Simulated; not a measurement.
**Run report: YbZn, single-point calculation**

YbZn (P4mm, 2 atoms in the cell), computed with DFT PBE, scalar-relativistic, plane waves, PAW, no spin polarisation.

The structure was built on a prototype by a generator; it need not be a known phase. Figures and captions count atoms from 1; the log counts them from 0 in places.

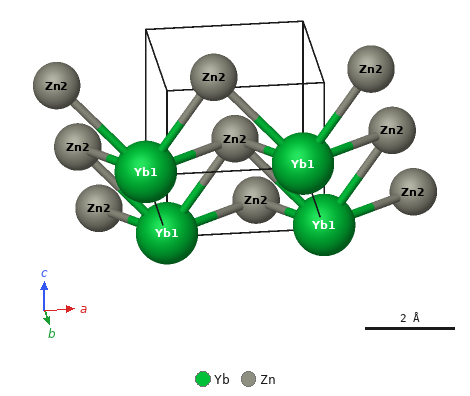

The structure as given in the input (ball-and-stick view of the cell of the calculation, set on other vectors, seen at an oblique angle; bonded neighbours outside the cell are drawn too; atoms are numbered from 1 in the order of the input). Near neighbours in the crystal (not all of them lie inside the picture): Yb has 4 Zn at 2.93 Å; Zn has 4 Yb at 2.93 Å.

Key numbers:

```csv
quantity,value
outcome,converged
space group (tolerance 0.01 Å),P4mm (99)
electrons treated,36
free energy,−17114.5529 eV
Fermi energy,11.752 eV
gap on the k-point mesh,none (metallic)
pressure,1.46 GPa
largest force (length of the vector),0.919 eV/Å
hardware,"2 threads of Arm Neoverse V2, 24 GiB of memory available, shared host"
wall time,9.6 s (CPU time 19 s)
peak memory,0.48 GiB
```

Input file:
```yaml
crystal:
  lattice:
    - [3.5881687191, 0.0, 0.0]
    - [0.0, 3.5881687191, 0.0]
    - [0.0, 0.0, 3.5881687191]
  atoms:
    - { symbol: Yb, position: [0.0249545681, 0.0, 0.0] }
    - { symbol: Zn, position: [0.4339495942, 0.5, 0.5] }
basis:
  ecutwfc: 420
kpoints:
  mp_grid: { grid: [12, 12, 12] }
hamiltonian:
  xc: pbe
scf:
  occupations: { method: gaussian, width: 0.15 }
output:
  forces: true
  stress: true
  eigenvalues: true
```

Command:
```bash
dft run input.yaml --threads 2 --pin off --max-ram 5120MiB --backend cpu --events-out ev --progress --plain --runs-dir out
```

What the program printed:
```
Engine: dft, aarch64-unknown-linux-gnu
Pseudopotentials: kind: paw
Pseudopotential: Yb, paw, valence charge 24, recommended cutoff 420 eV (normal), Yb.paw
Pseudopotential: Zn, paw, valence charge 12, recommended cutoff 420 eV (normal), Zn.paw
Functional definition: PBE
  parameter kappa = 0.804
  parameter beta = 0.06672455060314922
  exchange = pbe_x(kappa = kappa, mu = beta*pi^2/3)
  correlation = pbe_c(beta = beta)
Crystal: 2 atoms, lattice volume = 46.198 Å³
Basis set: ecut = 420 eV, 895 PW (Γ), exchange–correlation on 48×48×48 points (8 copies of the dense FFT grid, shifted against one another)
Bands: 22, of which v1, the nominal top of the filled ones, is band 18 counted from 1 (17 counted from 0)
Symmetry: 8 space group operations
Space group: P4mm (ITA 99), of the structure as read, at distance tolerance 3.6e-5 Å
k-points: 196 of 1728 (time reversal used)
Non-local potential: Yb, projectors of the file, l = 0: 3, l = 1: 2, l = 2: 2, l = 3: 3
Non-local potential: Zn, projectors of the file, l = 0: 2, l = 1: 2, l = 2: 3, l = 3: 1
PAW form: soft (Blöchl's): semilocal exchange-correlation on the pseudo side does not see the compensation charge
PAW one-centre angular grid: Yb, 590 points (default); XC on 64 Gauss nodes
PAW one-centre angular grid: Zn, 590 points (default); XC on 64 Gauss nodes
Initial density: superposition of atomic densities (neutral atoms: chi_scale 0, normalization atom), corrected by the library's trained network
Initial wavefunctions: pseudopotential atomic-orbital guess
Functional: x = pbe(κ = 0.804, μ = 0.2195149727645171), c = pbe(β = 0.06672455060314922)
SCF iter   1: F=—  HF=-17114.564958 eV  |F-HF|=—  |Δ(HF+E_count)|=         —  Δρ=1.52e-2  dr2=1.01e-1  ethr=1.77e-3  ⟨swp⟩=5.9  Hψ=19969  notcnv=0
preconditioner: auto → Kerker (q_TF=auto, 2.617 Å⁻¹)  [metal: Δε(μ)=0.006 eV  Ē_g=9.505 eV  σ=0.150 eV  W_gap=0.02  n_scr=18 (ndim 8)  ℏωp=31.9 eV  f_vac=0.000  D(μ)=1.65/eV (n_scr^D=18)]
SCF iter   2: F=—  HF=-17114.555255 eV  |F-HF|=—  |Δ(HF+E_count)|=   9.70e-3  Δρ=5.20e-3  dr2=1.35e-2  ethr=2.81e-4  ⟨swp⟩=1.7  Hψ=7232  notcnv=0
SCF iter   3: F=—  HF=-17114.553392 eV  |F-HF|=—  |Δ(HF+E_count)|=   1.86e-3  Δρ=1.94e-3  dr2=2.60e-3  ethr=3.75e-5  ⟨swp⟩=1.6  Hψ=5046  notcnv=0
SCF iter   4: F=—  HF=-17114.552883 eV  |F-HF|=—  |Δ(HF+E_count)|=   5.09e-4  Δρ=4.19e-4  dr2=6.88e-5  ethr=7.22e-6  ⟨swp⟩=2.2  Hψ=6630  notcnv=0
SCF iter   5: F=—  HF=-17114.552973 eV  |F-HF|=—  |Δ(HF+E_count)|=   9.01e-5  Δρ=3.05e-4  dr2=3.44e-5  ethr=1.91e-7  ⟨swp⟩=2.2  Hψ=8028  notcnv=0
SCF iter   6: F=—  HF=-17114.552937 eV  |F-HF|=—  |Δ(HF+E_count)|=   3.68e-5  Δρ=1.29e-4  dr2=5.31e-6  ethr=9.57e-8  ⟨swp⟩=2.1  Hψ=6054  notcnv=0
SCF iter   7: F=—  HF=-17114.552936 eV  |F-HF|=—  |Δ(HF+E_count)|=   8.29e-7  Δρ=4.43e-5  dr2=5.76e-7  ethr=1.48e-8  ⟨swp⟩=2.1  Hψ=7994  notcnv=0
SCF iter   8: F=—  HF=-17114.552935 eV  |F-HF|=—  |Δ(HF+E_count)|=   7.52e-7  Δρ=1.84e-5  dr2=1.82e-7  ethr=2.78e-10  ⟨swp⟩=8.2  Hψ=26246  notcnv=0
SCF iter   9: F=-17114.552935 eV  HF=-17114.552935 eV  |F-HF|=8.50e-8  |Δ(HF+E_count)|=   8.37e-8  Δρ=1.01e-5  dr2=4.92e-8  ethr=2.78e-10  ⟨swp⟩=6.7  Hψ=23192  notcnv=0
SCF 1 converged in 9 iterations: F = -17114.552935 eV  dr2 = 4.92e-8
  greatest PAW one-centre occupation: 0.997 electrons in one spin orbital (limit 2), on the Yb atom at site 0 (counted from 0), in its partial waves of l = 0
```

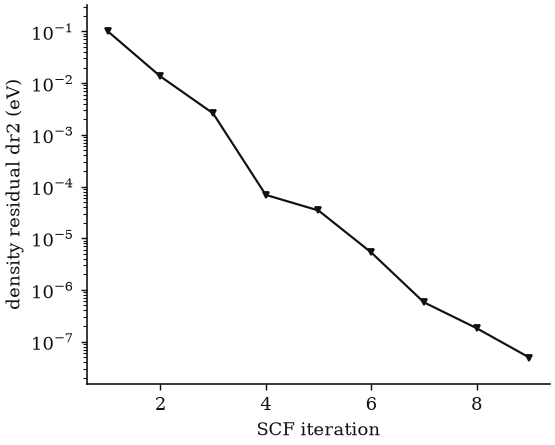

Convergence of the self-consistent field: density residual dr2 against the SCF iteration. The residual falls at every step.

```
SCF converged after 9 iterations
Free energy (F): -17114.552935 eV
Harris-Foulkes:  -17114.552935 eV  (|F-HF|=8.50e-8)
Internal energy: -17114.529610 eV  (E = F + TS)
E sigma→0 (E₀):  -17114.541272 eV
Entropy (-TS):   -0.023325 eV (-11.663 meV/atom)
Fermi energy:    11.751643 eV
--- Per-component energies (eV) ---
  E_band       = 90.392300
  E_kinetic    = 489.078653
  E_local      = -7520.395757  (includes V_loc(G=0)·N_el)
  E_nonlocal   = 1152.492309
  E_hartree    = 3246.934696
  E_xc         = -302.901687
  E_vxc        = -258.314725  (∫ρ·V_xc dr)
  E_paw        = -9173.362699  (= ΣΔE_a)
  E_vpaw       = -266.316499  (= ΣTr[D̂ρ^β])
  E_aug_tail   = -0.000349  (compensation charges beyond the density's cutoff)
  E_ewald      = -5006.374775
  E_smearing   = -0.023325  (= −TS)
  E_closure    = 0.000000  (closes the sum)
  Σ components = -17114.552935   (vs F -17114.552935, Δ=0.00e0)
--- Forces (eV/Å), atoms counted from 1 ---
  atom   1  Yb    -0.91865415    -0.00000000     0.00000000
  atom   2  Zn     0.91865991     0.00000000     0.00000000
  max |Σ_I F_I| component: 5.77e-6 eV/Å
--- Stress (GPa, compression-positive) ---
        0.560936       0.000000       0.000000
        0.000000       1.912315       0.000000
        0.000000       0.000000       1.912315
  P = ⅓ Tr σ = 1.4619 GPa (14.619 kbar)
--- Band table (eV; the first three rows and the last of 196) ---
  k-point 0: bands = ["-39.6862", "-11.9301", "-11.9301", "-11.9260", "4.5690", "4.5847", "4.6252", "4.7650", "4.7960", "4.7960", "11.3377", "11.3377", "11.3480", "11.3519", "11.3519", "11.3532", "11.3866", "12.5774", "12.8079", "16.5481", "16.5481", "17.1957"]
  k-point 1: bands = ["-39.6856", "-11.9489", "-11.9285", "-11.9243", "4.5934", "4.6253", "4.6780", "4.7626", "4.7940", "4.7967", "11.3293", "11.3420", "11.3429", "11.3529", "11.3544", "11.3563", "11.3860", "12.5758", "12.7557", "16.1748", "16.2530", "16.6686"]
  k-point 2: bands = ["-39.6840", "-11.9997", "-11.9242", "-11.9199", "4.6118", "4.6445", "4.7568", "4.7819", "4.7979", "4.9913", "11.2988", "11.3307", "11.3539", "11.3559", "11.3575", "11.3686", "11.3845", "12.2239", "12.8056", "15.5408", "15.9280", "16.0198"]
  k-point 195: bands = ["-39.6601", "-12.1281", "-12.1281", "-12.1198", "4.6797", "4.6975", "4.6975", "4.9008", "4.9119", "9.9962", "10.5591", "10.5591", "10.9311", "11.3504", "11.3504", "11.3544", "11.4053", "11.4053", "11.4107", "12.2947", "16.9209", "16.9209"]
```

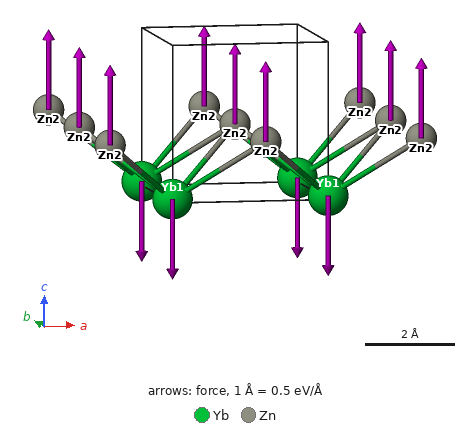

Forces on the atoms as pink arrows (ball-and-stick view of the cell of the calculation, set on other vectors, seen slightly off an axis; bonded neighbours outside the cell are drawn too; atoms are numbered from 1 in the order of the input). The largest act on Zn2 (0.92 eV/Å); Yb1 (0.92 eV/Å). The geometry is not a stationary point of this energy.

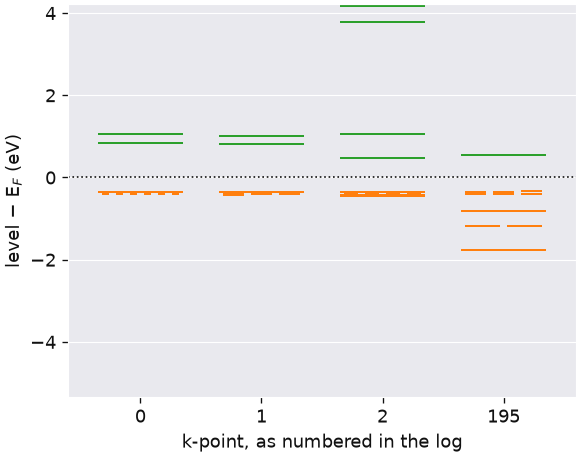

Kohn–Sham levels near the Fermi level (dotted) at the few k-points that the log prints; levels within 0.02 eV of each other stand side by side. The system is metallic on the full mesh.
